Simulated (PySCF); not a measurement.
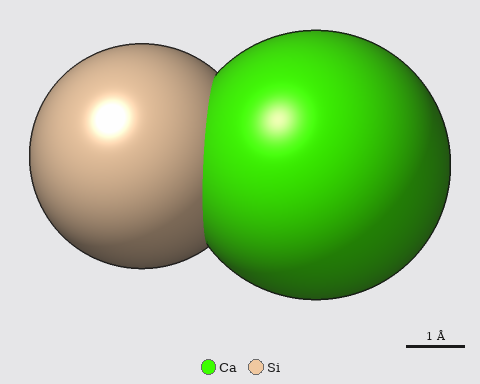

A diatomic species, drawn at its r2SCAN/3-21G (UKS) bond length. State: neutral, triplet. Singly occupied orbitals: π↑↑. Program: PySCF 2.14.0; non-relativistic.

Give the equilibrium distance, the harmonic wavenumber and the dissociation energy to ground-configuration atoms with BP86/3-21G (UKS); PBE0/3-21G (UKS); PW91/3-21G (UKS); r2SCAN/3-21G (UKS).

The species is CaSi.

| level | r_e (Å) | ω_e (cm⁻¹) | D_e (eV) |
| --- | --- | --- | --- |
| BP86/3-21G (UKS) | 3.072 | 216 | 1.15 |
| PBE0/3-21G (UKS) | 3.063 | 221 | 1.14 |
| PW91/3-21G (UKS) | 3.066 | 219 | 1.23 |
| r2SCAN/3-21G (UKS) | 3.053 | 231 | 1.38 |

The determinant isn't a pure spin state (⟨S²⟩ up to 2.53).
